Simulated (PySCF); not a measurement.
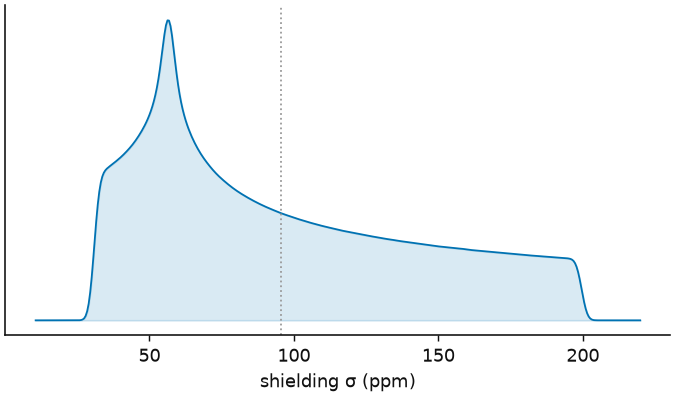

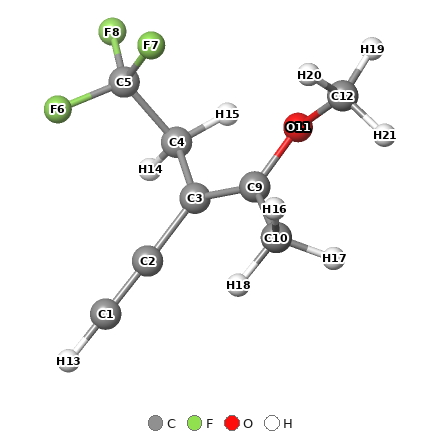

Static powder pattern (¹³C) from GIAO shielding tensors of C₈H₉F₃O, SMILES C#C/C(CC(F)(F)F)=C(\C)OC, PBE0/pcSseg-1 (IEF-PCM tetrahydrofuran) with PySCF, at a PBE0-D3(BJ)/def2-SVP geometry (no frequency check); absolute shielding, one fixed geometry of the isolated molecule without any motion, no dipolar terms. The dotted line is the isotropic value; skew is 3(σiso − σ22)/span.

The pattern belongs to C1. Give the principal values, span and skew.

C1: σ11, σ22, σ33 = 31, 57, 200 ppm, isotropic 96, span 169 ppm, skew 0.70.

Note: one conformer of a flexible molecule.

Time and hardware: the PBE0/pcSseg-1 NMR shielding run behind this (21 atoms in its input) took 80 s of wall time on one thread (processor not recorded).
